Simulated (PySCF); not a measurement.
Run report: C$_{4}$F$_{4}$N$_{2}$O, NMR shielding calculation

The run: NMR shielding calculation of C$_{4}$F$_{4}$N$_{2}$O, SMILES N#CC(F)(C#N)OC(F)(F)F. Method and program: GIAO PBE0/pcSseg-1 NMR shielding, non-relativistic, gas phase (PySCF 2.14.0).

The geometry comes from this level: GFN2-xTB. It belongs to a series of runs on one base structure; here: PBE0/pcSseg-1; grid level 4; level_shift 0.3. Figures and captions count atoms from 1; the log counts them from 0 in places.

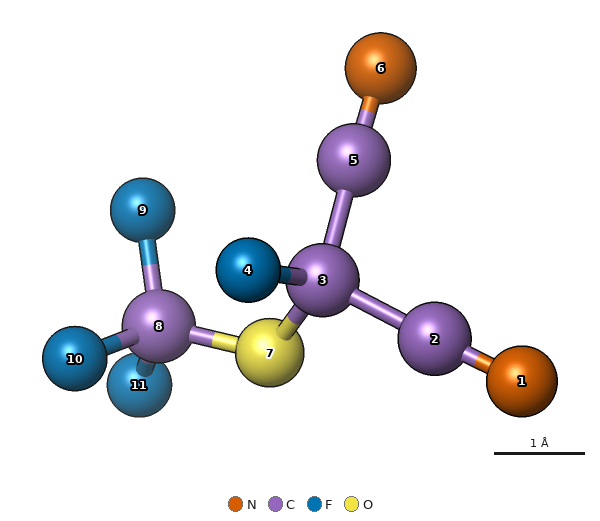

*The structure as given in the input (ball-and-stick view, seen at a tilt; atoms are numbered from 1 in the order of the input).*

Summary:

```tsv
quantity	value
outcome	converged
total energy	−735.633536 hartree
HOMO	−11.20 eV
LUMO	−2.20 eV
dipole moment	1.30 D
isotropic shielding, N	−59.4 to −55.9 ppm
isotropic shielding, C	57.8 to 96.7 ppm
isotropic shielding, F	229.2 to 280.4 ppm
isotropic shielding, O	159.1 ppm
hardware	1 CPU thread, shared host
wall time	64 s
peak memory	0.78 GiB
```

Notes:

Settings chosen away from the usual ones: PBE0/pcSseg-1; grid level 4; level_shift 0.3.

Input:
```
{"job": {"kind": "nmr", "xc": "PBE0", "basis": "pcSseg-1", "pop": false, "scf": {"level_shift": 0.3}, "grid": 4}, "charge": 0, "multiplicity": 1}
N      3.218064     0.036398    -0.246790
C      2.101492     0.145906    -0.056511
C      0.660703     0.331480     0.197515
F      0.449874     0.530694     1.532266
C      0.236252     1.528653    -0.552722
N     -0.064185     2.454077    -1.144423
O      0.009454    -0.843878    -0.225873
C     -1.297337    -0.992822     0.052344
F     -2.018790     0.102145    -0.197266
F     -1.525747    -1.320399     1.320707
F     -1.764355    -1.969584    -0.705212
```

The first line tells a small driver script what to run in PySCF; the rest is the geometry in Å.

Run as:
```bash
OMP_NUM_THREADS=1 python <driver script> task.json out
```

The program's output:
```
final grid: 313792 points
cycle   1  E = -735.0866549106  dE =  2.523e+00  |g| = 1.630e+00  |ddm| = 3.226e+00
cycle   2  E = -735.0358796086  dE =  5.078e-02  |g| = 1.885e+00  |ddm| = 1.945e+00
cycle   3  E = -735.5874158936  dE = -5.515e-01  |g| = 4.845e-01  |ddm| = 6.788e-01
cycle   4  E = -735.6295978369  dE = -4.218e-02  |g| = 1.307e-01  |ddm| = 2.744e-01
cycle   5  E = -735.6333996903  dE = -3.802e-03  |g| = 2.212e-02  |ddm| = 1.152e-01
cycle   6  E = -735.6335179606  dE = -1.183e-04  |g| = 8.314e-03  |ddm| = 3.087e-02
cycle   7  E = -735.6335338311  dE = -1.587e-05  |g| = 2.375e-03  |ddm| = 1.009e-02
cycle   8  E = -735.6335354588  dE = -1.628e-06  |g| = 1.021e-03  |ddm| = 4.113e-03
cycle   9  E = -735.6335357838  dE = -3.250e-07  |g| = 2.485e-04  |ddm| = 1.804e-03
cycle  10  E = -735.6335358286  dE = -4.475e-08  |g| = 1.054e-04  |ddm| = 7.475e-04
cycle  11  E = -735.6335358369  dE = -8.355e-09  |g| = 5.647e-05  |ddm| = 3.129e-04
cycle  12  E = -735.6335358387  dE = -1.724e-09  |g| = 2.544e-05  |ddm| = 1.239e-04
cycle  13  E = -735.6335358390  dE = -3.711e-10  |g| = 9.817e-06  |ddm| = 5.345e-05
level shift removed, Fock matrix diagonalised once more
converged SCF energy = -735.6335358390

GIAO shielding tensors (ppm)
atom      isotropic    diamagn.    paramagn.     s11        s22        s33       span
  0 N      -55.862     336.245    -392.107   -225.729   -214.944    273.088    498.817
  1 C       73.907     260.393    -186.486    -38.677    -36.006    296.405    335.081
  2 C       96.749     231.880    -135.131     73.938     94.553    121.756     47.818
  3 F      280.389     471.064    -190.675    188.250    310.048    342.869    154.620
  4 C       72.828     261.857    -189.029    -40.199    -37.605    296.286    336.486
  5 N      -59.355     336.251    -395.606   -222.122   -218.302    262.359    484.481
  6 O      159.061     398.666    -239.605    109.612    170.389    197.183     87.571
  7 C       57.800     235.239    -177.439     54.141     57.417     61.843      7.702
  8 F      244.958     472.948    -227.990    175.062    219.956    339.857    164.795
  9 F      229.236     469.795    -240.559    167.006    184.387    336.316    169.309
 10 F      237.619     468.026    -230.406    178.795    190.212    343.850    165.056
```

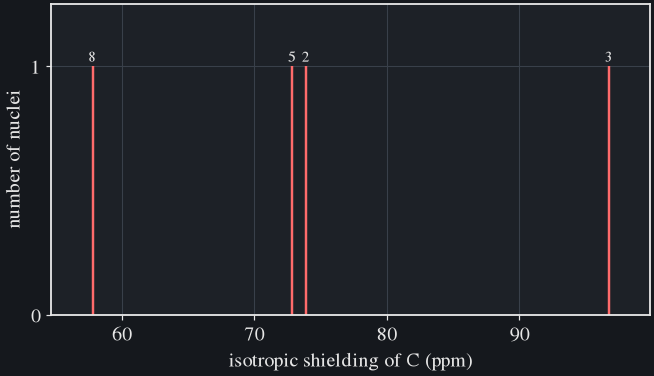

*Isotropic shieldings of the carbon nuclei in this fixed geometry, labelled by atom number; shielding grows to the right, so chemical shift grows to the left.*

The least shielded is C8 (57.8 ppm), the most shielded C3 (96.7 ppm).

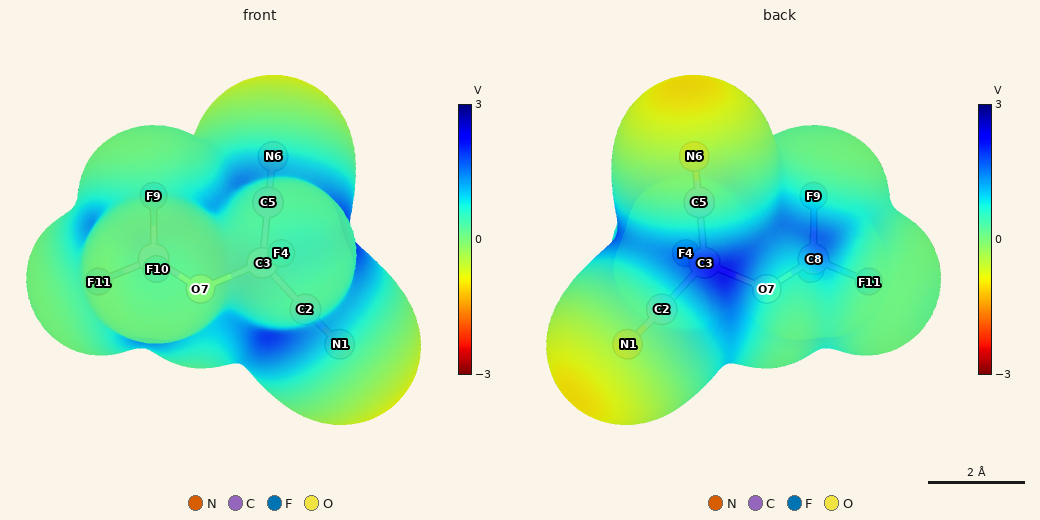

*The electrostatic potential painted on the density surface at 0.002 e/bohr³, seen at a tilt and from behind; red is negative and blue positive.*

A positive charge is drawn to the negative regions and a negative charge to the positive ones.

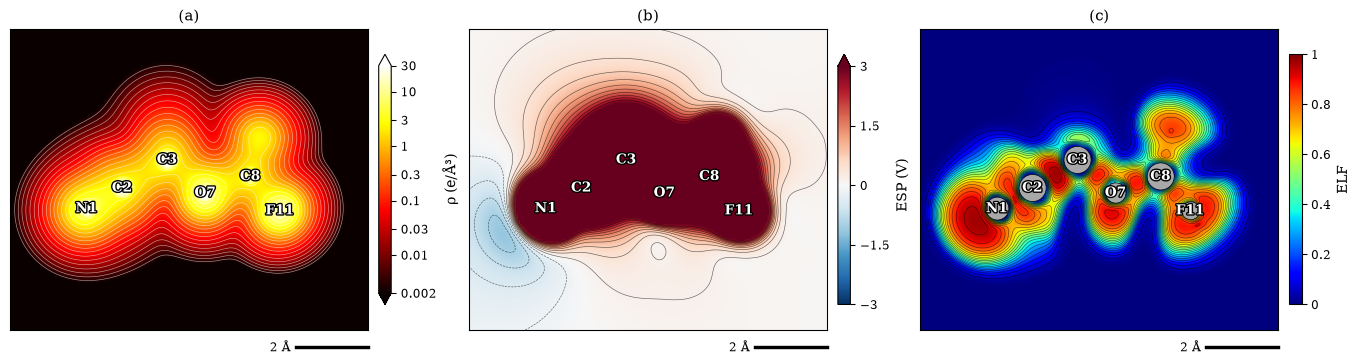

*(a) total electron density; (b) electrostatic potential; (c) electron localisation function on the plane of atoms C2, C3 and O7. Grey discs, where drawn, cover atomic cores.*

Atoms in the plane: N, C, O and F. C–O (1.34 Å): ρ is about 2.5 e/Å³ halfway, with its minimum of 2.2 e/Å³ about 0.5 Å from C; the ELF peaks at about 0.90 between the atoms, which marks a shared but strongly polarised pair. C–O (1.41 Å): ρ is about 2.1 e/Å³ halfway, with its minimum of 1.9 e/Å³ about 0.5 Å from C; the ELF peaks at about 0.90 between the atoms, which marks a polar covalent bond.

Hardware used: one thread of Intel Xeon Platinum 8488C. The machine was shared with other jobs.
